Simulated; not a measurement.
# TaAgS3: one candidate of a structure search, part 2 of 3

Aim: relax a trial structure of TaAgS3 and see where it ends.

DFT PBE, scalar-relativistic, plane waves, PAW.

**4. A loose first relaxation**

The input, input.yaml:

```yaml
crystal:
  lattice:
    - [3.81572694, 0.0, 0.0]
    - [-1.90786347, 3.30451647, 0.0]
    - [0.0, 0.0, 4.60868221]
  atoms:
    - { symbol: Ta, position: [0.0, 0.0, 0.5] }
    - { symbol: Ag, position: [0.0, 0.0, 0.0] }
    - { symbol: S, position: [0.5, 0.0, 0.5] }
    - { symbol: S, position: [0.0, 0.5, 0.5] }
    - { symbol: S, position: [0.5, 0.5, 0.5] }
basis:
  ecutwfc: 420
kpoints:
  mp_grid: { grid: [6, 6, 4] }
hamiltonian:
  xc: pbe
scf:
  occupations: { method: gaussian, width: 0.1 }
  lower_state_search: "off"
output:
  forces: true
  stress: true
  eigenvalues: true
relax:
  adjacent_minimum: "off"
  f_tol: 0.04
  max_steps: 70
  cell: { stress_tol: 0.4 }
```

Started as:

```
$ dft run input.yaml --threads 1 --pin off --max-ram 2048MiB --backend cpu --events-out ev --progress --plain --runs-dir out
```

Standard output:

```text
Warning: RAYON_NUM_THREADS=1 ignored (pool sized by the plan → 1); use --threads N
Engine: dft, aarch64-unknown-linux-gnu
Pseudopotentials: kind: paw
Pseudopotential: Ta, paw, valence charge 13, recommended cutoff 420 eV (normal), Ta.paw
Pseudopotential: Ag, paw, valence charge 19, recommended cutoff 420 eV (normal), Ag.paw
Pseudopotential: S, paw, valence charge 6, recommended cutoff 420 eV (normal), S.paw
Functional definition: PBE
  parameter kappa = 0.804
  parameter beta = 0.06672455060314922
  exchange = pbe_x(kappa = kappa, mu = beta*pi^2/3)
  correlation = pbe_c(beta = beta)
Crystal: 5 atoms, lattice volume = 58.111 Å³
Basis set: ecut = 420 eV, 1131 PW (Γ), exchange–correlation on 54×54×64 points (8 copies of the dense FFT grid, shifted against one another)
Bands: 30, of which v1, the nominal top of the filled ones, is band 25 counted from 1 (24 counted from 0)
Symmetry: 24 space group operations
Space group: P6/mmm (ITA 191), of the structure as read, at distance tolerance 3.9e-5 Å
k-points: 21 of 144
Non-local potential: Ta, projectors of the file, l = 0: 3, l = 1: 2, l = 2: 2, l = 3: 1
Non-local potential: Ag, projectors of the file, l = 0: 3, l = 1: 2, l = 2: 2, l = 3: 1
Non-local potential: S, projectors of the file, l = 0: 2, l = 1: 2, l = 2: 2
PAW form: soft (Blöchl's): semilocal exchange-correlation on the pseudo side does not see the compensation charge
PAW one-centre angular grid: Ta, 590 points (default); XC on 64 Gauss nodes
PAW one-centre angular grid: Ag, 590 points (default); XC on 64 Gauss nodes
PAW one-centre angular grid: S, 110 points (default); XC on 64 Gauss nodes
Initial density: superposition of atomic densities (neutral atoms: chi_scale 0, normalization atom), corrected by the library's trained network
Initial wavefunctions: pseudopotential atomic-orbital guess
Functional: x = pbe(κ = 0.804, μ = 0.2195149727645171), c = pbe(β = 0.06672455060314922)
SCF iter   1: F=—  HF=-20195.343976 eV  |F-HF|=—  |Δ(HF+E_count)|=         —  Δρ=5.79e-2  dr2=3.64e0  ethr=1.77e-3  ⟨swp⟩=7.4  Hψ=3390  notcnv=0
preconditioner: auto → Kerker (q_TF=auto, 2.661 Å⁻¹)  [metal: Δε(μ)=0.025 eV  Ē_g=11.289 eV  σ=0.100 eV  W_gap=0.14  n_scr=20 (ndim 8)  ℏωp=28.4 eV  f_vac=0.002  D(μ)=3.19/eV (n_scr^D=22)]
SCF iter   2: F=—  HF=-20194.426062 eV  |F-HF|=—  |Δ(HF+E_count)|=   9.18e-1  Δρ=2.85e-2  dr2=8.64e-1  ethr=1.77e-3  ⟨swp⟩=3.0  Hψ=1279  notcnv=0  defer=8
SCF iter   3: F=—  HF=-20194.164413 eV  |F-HF|=—  |Δ(HF+E_count)|=   2.62e-1  Δρ=5.32e-3  dr2=2.38e-2  ethr=1.73e-3  ⟨swp⟩=3.1  Hψ=1131  notcnv=0  defer=9
SCF iter   4: F=—  HF=-20194.162426 eV  |F-HF|=—  |Δ(HF+E_count)|=   1.99e-3  Δρ=1.75e-3  dr2=1.74e-3  ethr=4.77e-5  ⟨swp⟩=2.5  Hψ=1142  notcnv=0  defer=6
SCF iter   5: F=—  HF=-20194.162597 eV  |F-HF|=—  |Δ(HF+E_count)|=   1.71e-4  Δρ=9.00e-4  dr2=4.98e-4  ethr=3.49e-6  ⟨swp⟩=2.0  Hψ=1138  notcnv=0  defer=6
SCF iter   6: F=—  HF=-20194.162539 eV  |F-HF|=—  |Δ(HF+E_count)|=   5.75e-5  Δρ=1.99e-4  dr2=3.95e-5  ethr=9.96e-7  ⟨swp⟩=2.0  Hψ=1100  notcnv=0  defer=6
SCF iter   7: F=—  HF=-20194.162656 eV  |F-HF|=—  |Δ(HF+E_count)|=   1.17e-4  Δρ=6.73e-5  dr2=4.98e-6  ethr=7.91e-8  ⟨swp⟩=2.0  Hψ=901  notcnv=0  defer=6
SCF iter   8: F=—  HF=-20194.162657 eV  |F-HF|=—  |Δ(HF+E_count)|=   2.37e-7  Δρ=2.43e-5  dr2=4.59e-7  ethr=9.96e-9  ⟨swp⟩=2.0  Hψ=870  notcnv=0  defer=6
SCF iter   9: F=-20194.162657 eV  HF=-20194.162657 eV  |F-HF|=1.13e-8  |Δ(HF+E_count)|=   1.55e-7  Δρ=5.40e-6  dr2=1.59e-8  ethr=2.00e-10  ⟨swp⟩=8.8  Hψ=2982  notcnv=0
SCF 1 converged in 9 iterations: F = -20194.162657 eV  dr2 = 1.59e-8
relax step   1: F+E_penalty+E_count = -20194.16265674 eV  Δ(F+E_penalty+E_count) = +0.000e0 eV  max|allowed force component| = 7.231e-31 eV/Å  Δτ_max = 0.0000 Å  P = +273.602 GPa  Ω = 58.111 Å³  (9 SCF iters, dr2 threshold 1.00e-7 eV, accepted)
Crystal: 5 atoms, lattice volume = 64.842 Å³
Basis set: ecut = 420 eV, 1287 PW (Γ), exchange–correlation on 54×54×64 points (8 copies of the dense FFT grid, shifted against one another)
Initial density: handed on by an earlier stage of this run
Initial wavefunctions: those handed on with the density
iter 1 solved again at ethr=1.27e-3 eV; its pass at ethr=3.10e-3 eV (dr2=6.34e-1 eV) is discarded
SCF iter   1: F=—  HF=-20205.830566 eV  |F-HF|=—  |Δ(HF+E_count)|=         —  Δρ=1.99e-2  dr2=6.35e-1  ethr=1.27e-3  ⟨swp⟩=1.0  Hψ=3772  notcnv=0
preconditioner: auto → LDOS  [metal: Δε(μ)=0.039 eV  Ē_g=10.711 eV  σ=0.100 eV  W_gap=0.21  n_scr=20 (ndim 8)  ℏωp=26.9 eV  f_vac=0.036  D(μ)=2.47/eV (n_scr^D=20)  β→1.0]
SCF iter   2: F=—  HF=-20205.671000 eV  |F-HF|=—  |Δ(HF+E_count)|=   1.60e-1  Δρ=9.61e-3  dr2=4.37e-2  ethr=1.27e-3  ⟨swp⟩=3.0  Hψ=1196  notcnv=0  defer=1
SCF iter   3: F=—  HF=-20205.661562 eV  |F-HF|=—  |Δ(HF+E_count)|=   9.44e-3  Δρ=2.73e-3  dr2=1.27e-2  ethr=8.74e-5  ⟨swp⟩=2.0  Hψ=1079  notcnv=0  defer=1
SCF iter   4: F=—  HF=-20205.658082 eV  |F-HF|=—  |Δ(HF+E_count)|=   3.48e-3  Δρ=4.95e-4  dr2=1.52e-4  ethr=2.53e-5  ⟨swp⟩=2.0  Hψ=918  notcnv=0  defer=1
SCF iter   5: F=—  HF=-20205.658164 eV  |F-HF|=—  |Δ(HF+E_count)|=   8.26e-5  Δρ=3.31e-4  dr2=5.93e-5  ethr=3.03e-7  ⟨swp⟩=2.0  Hψ=1159  notcnv=0  defer=1
SCF iter   6: F=—  HF=-20205.658150 eV  |F-HF|=—  |Δ(HF+E_count)|=   1.39e-5  Δρ=7.96e-5  dr2=3.09e-6  ethr=1.19e-7  ⟨swp⟩=2.0  Hψ=1137  notcnv=0  defer=1
SCF iter   7: F=-20205.658150 eV  HF=-20205.658151 eV  |F-HF|=9.60e-8  |Δ(HF+E_count)|=   3.04e-7  Δρ=1.81e-5  dr2=2.43e-7  ethr=1.00e-9  ⟨swp⟩=8.7  Hψ=3009  notcnv=0
SCF 2 converged in 7 iterations: F = -20205.658150 eV  dr2 = 2.43e-7
relax step   2: F+E_penalty+E_count = -20205.65815050 eV  Δ(F+E_penalty+E_count) = -1.150e1 eV  max|allowed force component| = 4.207e-30 eV/Å  Δτ_max = 0.0000 Å  P = +186.267 GPa  Ω = 64.842 Å³  energy of the carried Pulay correction = -5.004e-3 eV  (7 SCF iters, dr2 threshold 5.00e-7 eV, accepted)
Crystal: 5 atoms, lattice volume = 72.239 Å³
Basis set: ecut = 420 eV, 1401 PW (Γ), exchange–correlation on 54×54×64 points (8 copies of the dense FFT grid, shifted against one another)
iter 1 solved again at ethr=1.52e-3 eV; its pass at ethr=3.10e-3 eV (dr2=7.60e-1 eV) is discarded
SCF iter   1: F=—  HF=-20213.908749 eV  |F-HF|=—  |Δ(HF+E_count)|=         —  Δρ=1.94e-2  dr2=7.61e-1  ethr=1.52e-3  ⟨swp⟩=1.0  Hψ=3802  notcnv=0
preconditioner: auto → LDOS  [metal: Δε(μ)=0.043 eV  Ē_g=10.098 eV  σ=0.100 eV  W_gap=0.23  n_scr=20 (ndim 8)  ℏωp=25.5 eV  f_vac=0.067  D(μ)=2.44/eV (n_scr^D=20)  β→1.0]
SCF iter   2: F=—  HF=-20213.725563 eV  |F-HF|=—  |Δ(HF+E_count)|=   1.83e-1  Δρ=9.74e-3  dr2=4.34e-2  ethr=1.52e-3  ⟨swp⟩=2.9  Hψ=1164  notcnv=0  defer=1
SCF iter   3: F=—  HF=-20213.715171 eV  |F-HF|=—  |Δ(HF+E_count)|=   1.04e-2  Δρ=2.34e-3  dr2=4.35e-3  ethr=8.68e-5  ⟨swp⟩=2.0  Hψ=1126  notcnv=0  defer=1
SCF iter   4: F=—  HF=-20213.714495 eV  |F-HF|=—  |Δ(HF+E_count)|=   6.77e-4  Δρ=1.52e-3  dr2=1.62e-3  ethr=8.70e-6  ⟨swp⟩=2.0  Hψ=1143  notcnv=0  defer=1
SCF iter   5: F=—  HF=-20213.714072 eV  |F-HF|=—  |Δ(HF+E_count)|=   4.23e-4  Δρ=4.17e-4  dr2=1.52e-4  ethr=3.25e-6  ⟨swp⟩=2.0  Hψ=1110  notcnv=0  defer=1
SCF iter   6: F=—  HF=-20213.714055 eV  |F-HF|=—  |Δ(HF+E_count)|=   1.74e-5  Δρ=1.58e-4  dr2=2.37e-5  ethr=3.04e-7  ⟨swp⟩=2.2  Hψ=881  notcnv=0  defer=1
SCF iter   7: F=—  HF=-20213.714049 eV  |F-HF|=—  |Δ(HF+E_count)|=   5.16e-6  Δρ=2.59e-5  dr2=5.98e-7  ethr=4.75e-8  ⟨swp⟩=2.0  Hψ=936  notcnv=0  defer=1
SCF iter   8: F=-20213.714049 eV  HF=-20213.714049 eV  |F-HF|=6.00e-10  |Δ(HF+E_count)|=   5.01e-8  Δρ=2.75e-6  dr2=3.27e-9  ethr=1.00e-9  ⟨swp⟩=7.9  Hψ=2791  notcnv=0
the search or the solves at the SCF's close seem to have found levels that the self-consistency loop had missed (the run counts 1). By its estimate they hold under 1e-12 electrons; where the run keeps them, the occupations were computed again with them
SCF 3 converged in 8 iterations: F = -20213.714049 eV  dr2 = 3.27e-9
relax step   3: F+E_penalty+E_count = -20213.71404938 eV  Δ(F+E_penalty+E_count) = -8.056e0 eV  max|allowed force component| = 2.892e-31 eV/Å  Δτ_max = 0.0000 Å  P = +121.529 GPa  Ω = 72.239 Å³  energy of the carried Pulay correction = -9.912e-3 eV  (8 SCF iters, dr2 threshold 5.00e-7 eV, accepted)
[... from here on, the SCF cycles and remarks between the steps are left out ...]
relax step   4: F+E_penalty+E_count = -20219.32443575 eV  Δ(F+E_penalty+E_count) = -5.610e0 eV  max|allowed force component| = 8.267e-31 eV/Å  Δτ_max = 0.0000 Å  P = +77.398 GPa  Ω = 80.369 Å³  energy of the carried Pulay correction = -1.472e-2 eV  (7 SCF iters, dr2 threshold 5.00e-7 eV, accepted)
relax step   5: F+E_penalty+E_count = -20223.09102730 eV  Δ(F+E_penalty+E_count) = -3.767e0 eV  max|allowed force component| = 4.260e-30 eV/Å  Δτ_max = 0.0000 Å  P = +43.008 GPa  Ω = 89.851 Å³  energy of the carried Pulay correction = -1.968e-2 eV  (7 SCF iters, dr2 threshold 5.00e-7 eV, accepted)
relax step   6: F+E_penalty+E_count = -20225.11883845 eV  Δ(F+E_penalty+E_count) = -2.028e0 eV  max|allowed force component| = 1.104e-30 eV/Å  Δτ_max = 0.0000 Å  P = +18.921 GPa  Ω = 100.020 Å³  energy of the carried Pulay correction = -2.437e-2 eV  (7 SCF iters, dr2 threshold 5.00e-7 eV, accepted)
relax step   7: F+E_penalty+E_count = -20225.77210995 eV  Δ(F+E_penalty+E_count) = -6.533e-1 eV  max|allowed force component| = 7.642e-31 eV/Å  Δτ_max = 0.0000 Å  P = -0.718 GPa  Ω = 112.676 Å³  energy of the carried Pulay correction = -2.954e-2 eV  (7 SCF iters, dr2 threshold 5.00e-7 eV, accepted)
relax step   8: F+E_penalty+E_count = -20225.77438982 eV  Δ(F+E_penalty+E_count) = -2.280e-3 eV  max|allowed force component| = 2.862e-29 eV/Å  Δτ_max = 0.0000 Å  P = -0.014 GPa  Ω = 112.014 Å³  energy of the carried Pulay correction = -2.928e-2 eV  (5 SCF iters, dr2 threshold 5.00e-7 eV, accepted)
relax step   9: F+E_penalty+E_count = -20226.63355299 eV  Δ(F+E_penalty+E_count) = -8.592e-1 eV  max|allowed force component| = 2.916e-29 eV/Å  Δτ_max = 0.0000 Å  P = +9.029 GPa  Ω = 112.014 Å³  stress off target by 1.15e1 GPa  SCF on the basis re-selected at this cell (its energy is not comparable with the rows above)  (7 SCF iters)
relax step  10: F+E_penalty+E_count = -20226.91160891 eV  Δ(F+E_penalty+E_count) = -2.781e-1 eV  max|allowed force component| = 2.735e-29 eV/Å  Δτ_max = 0.0000 Å  P = +2.924 GPa  Ω = 118.932 Å³  energy of the carried Pulay correction = -1.426e-3 eV  (7 SCF iters, dr2 threshold 5.00e-7 eV, accepted)
relax step  11: F+E_penalty+E_count = -20226.95227062 eV  Δ(F+E_penalty+E_count) = -4.066e-2 eV  max|allowed force component| = 1.104e-30 eV/Å  Δτ_max = 0.0000 Å  P = -0.353 GPa  Ω = 124.465 Å³  energy of the carried Pulay correction = -2.978e-3 eV  (6 SCF iters, dr2 threshold 5.00e-7 eV, accepted)
relax step  12: F+E_penalty+E_count = -20226.95524738 eV  Δ(F+E_penalty+E_count) = -2.977e-3 eV  max|allowed force component| = 8.267e-31 eV/Å  Δτ_max = 0.0000 Å  P = +0.043 GPa  Ω = 124.256 Å³  energy of the carried Pulay correction = -2.919e-3 eV  (5 SCF iters, dr2 threshold 5.00e-7 eV, accepted)
Basis set: ecut = 420 eV, 2473 PW (Γ), exchange–correlation on 72×72×80 points (8 copies of the dense FFT grid, shifted against one another)
iter 1 solved again at ethr=1.05e-7 eV; its pass at ethr=3.10e-3 eV (dr2=5.25e-5 eV) is discarded
SCF iter   1: F=—  HF=-20226.955242 eV  |F-HF|=—  |Δ(HF+E_count)|=         —  Δρ=2.73e-4  dr2=5.61e-6  ethr=1.05e-7  ⟨swp⟩=4.0  Hψ=4649  notcnv=0
preconditioner: auto → LDOS  [metal: Δε(μ)=0.029 eV  Ē_g=6.864 eV  σ=0.100 eV  W_gap=0.16  n_scr=22 (ndim 8)  ℏωp=19.4 eV  f_vac=0.162  D(μ)=2.83/eV (n_scr^D=20)  β→1.0]
SCF iter   2: F=—  HF=-20226.957379 eV  |F-HF|=—  |Δ(HF+E_count)|=   2.14e-3  Δρ=3.71e-5  dr2=1.03e-6  ethr=1.12e-8  ⟨swp⟩=2.2  Hψ=1161  notcnv=0
SCF iter   3: F=—  HF=-20226.957382 eV  |F-HF|=—  |Δ(HF+E_count)|=   3.65e-6  Δρ=2.58e-5  dr2=6.67e-7  ethr=2.06e-9  ⟨swp⟩=2.0  Hψ=1149  notcnv=0
SCF iter   4: F=—  HF=-20226.957383 eV  |F-HF|=—  |Δ(HF+E_count)|=   3.33e-7  Δρ=9.15e-6  dr2=8.45e-8  ethr=1.33e-9  ⟨swp⟩=2.0  Hψ=795  notcnv=0
SCF iter   5: F=—  HF=-20226.957383 eV  |F-HF|=—  |Δ(HF+E_count)|=   1.02e-8  Δρ=1.84e-6  dr2=3.55e-9  ethr=1.69e-10  ⟨swp⟩=2.0  Hψ=1103  notcnv=0
SCF iter   6: F=-20226.957383 eV  HF=-20226.957383 eV  |F-HF|=7.28e-12  |Δ(HF+E_count)|=  5.78e-10  Δρ=1.72e-7  dr2=3.91e-11  ethr=6.40e-12  ⟨swp⟩=5.1  Hψ=2178  notcnv=0
SCF 13 converged in 6 iterations: F = -20226.957383 eV  dr2 = 3.91e-11
relax step  13: F+E_penalty+E_count = -20226.95738268 eV  Δ(F+E_penalty+E_count) = -2.135e-3 eV  max|allowed force component| = 5.543e-31 eV/Å  Δτ_max = 0.0000 Å  P = +0.023 GPa  Ω = 124.256 Å³  stress off target by 3.54e-2 GPa  SCF on the basis re-selected at this cell (its energy is not comparable with the rows above)  (6 SCF iters)
basis re-selected at this cell: Δ(F+E_penalty+E_count) = -2.135e-3 eV, ΔP = -0.020 GPa vs the last step (what re-selecting the basis moved, of the pressure what is left beyond the Pulay correction that the steps carried, after the strain that the cell walked since its last selection, with what the two solves' SCF thresholds leave and, on support functions, any second-order correction that the steps lacked; it is no measure of the basis error at this ecutwfc). The dense FFT grid was sized anew with the basis: this SCF ran on 36×36×40 points, the steps before it on 36×36×36, so part of this shift can come from that change (see relax.cell in the input reference). This SCF's stress stands 3.54e-2 GPa from its target on what of the cell is left free (relax.cell.stress_tol is 4.00e-1 GPa) and its largest allowed force component is 5.54e-31 eV/Å (relax.f_tol is 4.00e-2 eV/Å): within both
SCF converged after 6 iterations
Free energy (F): -20226.957383 eV
Harris-Foulkes:  -20226.957383 eV  (|F-HF|=7.28e-12)
Internal energy: -20226.943247 eV  (E = F + TS)
E sigma→0 (E₀):  -20226.950315 eV
Entropy (-TS):   -0.014136 eV (-2.827 meV/atom)
Fermi energy:    7.508217 eV
--- Per-component energies (eV) ---
  E_band       = -682.353376
  E_kinetic    = 1210.397551
  E_local      = -5423.219993  (includes V_loc(G=0)·N_el)
  E_nonlocal   = 181.798511
  E_hartree    = 2293.230053
  E_xc         = -691.448336
  E_vxc        = -696.900763  (∫ρ·V_xc dr)
  E_paw        = -14099.955086  (= ΣΔE_a)
  E_vpaw       = -540.889687  (= ΣTr[D̂ρ^β])
  E_aug_tail   = 0.000476  (compensation charges beyond the density's cutoff)
  E_ewald      = -3697.746421
  E_smearing   = -0.014136  (= −TS)
  E_closure    = -0.000000  (closes the sum)
  Σ components = -20226.957383   (vs F -20226.957383, Δ=0.00e0)
--- Forces (eV/Å), atoms counted from 1 ---
  atom   1  Ta    -0.00000000    -0.00000000     0.00000000
  atom   2  Ag     0.00000000     0.00000000     0.00000000
  atom   3  S      0.00000000    -0.00000000     0.00000000
  atom   4  S      0.00000000     0.00000000     0.00000000
  atom   5  S     -0.00000000    -0.00000000     0.00000000
  max |Σ_I F_I| component: 1.42e-31 eV/Å
--- Stress (GPa, compression-positive) ---
        0.035413       0.000000       0.000000
        0.000000       0.035413       0.000000
        0.000000       0.000000      -0.000367
  P = ⅓ Tr σ = 0.0235 GPa (0.235 kbar)
--- Band table (eV; the first three rows and the last of 21) ---
  k-point 0: bands = ["-83.8617", "-61.8639", "-47.4955", "-47.2842", "-47.2842", "-28.4880", "-28.4880", "-28.0451", "-9.0507", "-4.9031", "-4.9031", "-0.7547", "1.2779", "1.2779", "2.3820", "2.4853", "3.3560", "3.3560", "3.9728", "3.9728", "5.3364", "5.8997", "5.8997", "7.4343", "7.4343", "7.8451", "7.9043", "8.0737", "8.0737", "10.3816"]
  k-point 1: bands = ["-83.8617", "-61.8640", "-47.4950", "-47.2841", "-47.2841", "-28.4881", "-28.4881", "-28.0489", "-9.0468", "-4.9008", "-4.9008", "-0.7524", "1.2549", "1.2549", "2.1150", "2.9762", "3.5475", "3.5475", "3.9362", "3.9362", "5.7150", "5.9181", "5.9181", "6.9864", "6.9864", "7.8440", "7.9052", "8.0720", "8.0720", "9.4649"]
  k-point 2: bands = ["-83.8617", "-61.8640", "-47.4946", "-47.2841", "-47.2841", "-28.4882", "-28.4882", "-28.0528", "-9.0428", "-4.8986", "-4.8986", "-0.7501", "1.2337", "1.2337", "1.9574", "3.4773", "3.7741", "3.7741", "3.9005", "3.9005", "5.9358", "5.9358", "6.3125", "6.5415", "6.5415", "7.7631", "7.8484", "7.9061", "8.0700", "8.0700"]
  k-point 20: bands = ["-83.8617", "-61.8640", "-47.4946", "-47.2842", "-47.2842", "-28.4927", "-28.4927", "-28.0526", "-7.2777", "-7.2777", "-5.3051", "1.3192", "1.3192", "1.4812", "3.0284", "3.0284", "3.3966", "3.6828", "3.6828", "4.0235", "4.0235", "4.9753", "5.1625", "5.1625", "6.5107", "7.3225", "7.9173", "8.5171", "8.5171", "11.0697"]
--- Relaxed structure (11 steps of the walk, 11 accepted, 2 SCFs on fresh bases) ---
  F+E_penalty+E_count = -20226.95738268 eV   max|allowed force component| = 5.543e-31 eV/Å   (the final SCF, on the basis selected at the relaxed cell)
  cell:  # Å, volume = 124.2562 Å³
    - [5.106744235923202, 0.0, 0.0]
    - [-2.553372117961601, 4.422570238939245, 0.0]
    - [0.0, 0.0, 5.501728045700702]
  atoms:
    - { symbol: Ta, position: [5.15943594394796e-36, 7.302293172044276e-36, 0.5] }
    - { symbol: Ag, position: [2.6863373370387823e-36, 9.74967124217603e-36, 0.0] }
    - { symbol: S, position: [0.5, -1.8366718679802714e-35, 0.5] }
    - { symbol: S, position: [0.0, 0.5, 0.5] }
    - { symbol: S, position: [0.5, 0.5, 0.5] }
```

Wall time 45 s (1 thread of Arm Neoverse V1, shared host); peak memory 0.41 GiB.

The steps of the relaxation:

| step | E - E(step 1) (eV/cell) | largest force component (eV/Å) | pressure (GPa) | volume (Å³) |
| --- | --- | --- | --- | --- |
| 1 | 0.0000 | 0.0000 | 273.60 | 58.11 |
| 2 | -11.4955 | 0.0000 | 186.27 | 64.84 |
| 3 | -19.5514 | 0.0000 | 121.53 | 72.24 |
| 4 | -25.1618 | 0.0000 | 77.40 | 80.37 |
| 5 | -28.9284 | 0.0000 | 43.01 | 89.85 |
| 6 | -30.9562 | 0.0000 | 18.92 | 100.02 |
| 7 | -31.6095 | 0.0000 | -0.72 | 112.68 |
| 8 | -31.6117 | 0.0000 | -0.01 | 112.01 |
| 9 | -32.4709 | 0.0000 | 9.03 | 112.01 |
| 10 | -32.7490 | 0.0000 | 2.92 | 118.93 |
| 11 | -32.7896 | 0.0000 | -0.35 | 124.47 |
| 12 | -32.7926 | 0.0000 | 0.04 | 124.26 |
| 13 | -32.7947 | 0.0000 | 0.02 | 124.26 |

Step 1 is the start. Steps 9, 13 each repeat the geometry before them on a plane-wave basis chosen anew, so the energy can jump there without any move.

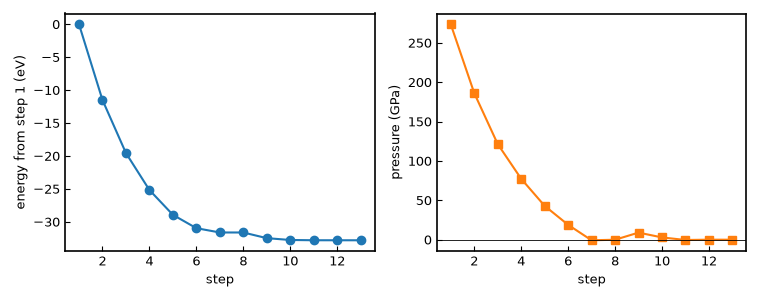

Energy and pressure along the relaxation.

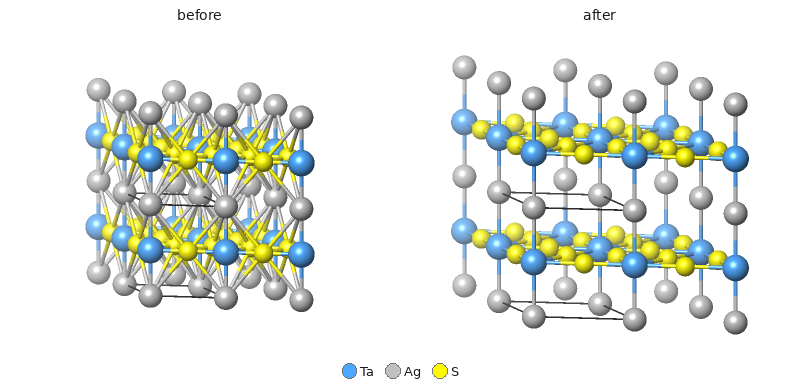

Before and after, at one scale.

|  | before | after | change |
| --- | --- | --- | --- |
| a (Å) | 3.816 | 5.107 | +33.8 % |
| b (Å) | 3.816 | 5.107 | +33.8 % |
| c (Å) | 4.609 | 5.502 | +19.4 % |
| volume (Å³/atom) | 11.62 | 24.85 | +113.8 % |
| shortest distance (Å) | 1.908 | 2.553 | +33.8 % |
| space group (0.01 Å) | P6/mmm | P6/mmm | same |

Forces and stress were held to the start's 24 operations: a distortion of lower symmetry was not tested.

(Continued in part 3 of 3.)
